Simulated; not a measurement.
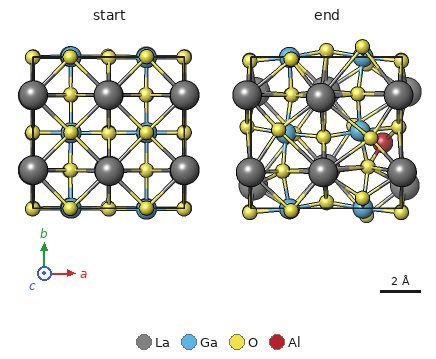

The structure of a defect cell of composition La$_{8}$Ga$_{8}$O$_{24}$Al (cell charge +2) before (left) and after (right) a relaxation, at one scale.

The picture is a ball-and-stick view of the cell of the calculation (origin shifted), seen along the c axis.

These are results of DFT, PBEsol, PAW, plane waves, not measurements. Set-up: plane-wave cutoff 420 eV; k-point mesh 1 × 1 × 1; mesh shifted by (0.25, 0.25, 0.25); collinear spin; atoms relaxed in a fixed cell; force threshold 0.03 eV/Å; at most 80 steps.

**Describe what moved and what it gained.**

After 15 geometry steps the energy has fallen by 17.702 eV per cell of the calculation. Largest force component: 13 eV/Å at the start, 0.016 eV/Å at the end. An O atom moves most: 1.43 Å along [3 1 0]. Largest moves by element: O 1.43 Å, Al 1.06 Å, La 0.78 Å, Ga 0.33 Å. The cell doesn't change. Some distances before and after: Al–La 2.721 → 3.938 Å, La–O 4.295 → 3.202 Å, La–La 3.904 → 2.954 Å, Al–O 2.718 → 1.872 Å. New near contacts form: Al–O (2.70 → 2.00 Å), Al–O (2.71 → 1.87 Å), Al–O (2.72 → 1.87 Å), Al–O (2.77 → 2.00 Å). Among the angles between lasting bonds that change: La–O–La 178.8° → 107.6°, La–O–Al 89.7° → 160.3°, La–O–Ga 89.1° → 133.6°. The run took 2.5 min on 7 threads of Arm Neoverse-V2, peak memory 1.6 GiB.

Limits of the set-up: the periodic images lie only 7.7 Å apart, so the values are limited by the cell's size; the cell is charged, on a uniform background, and energies carry no finite-size correction.
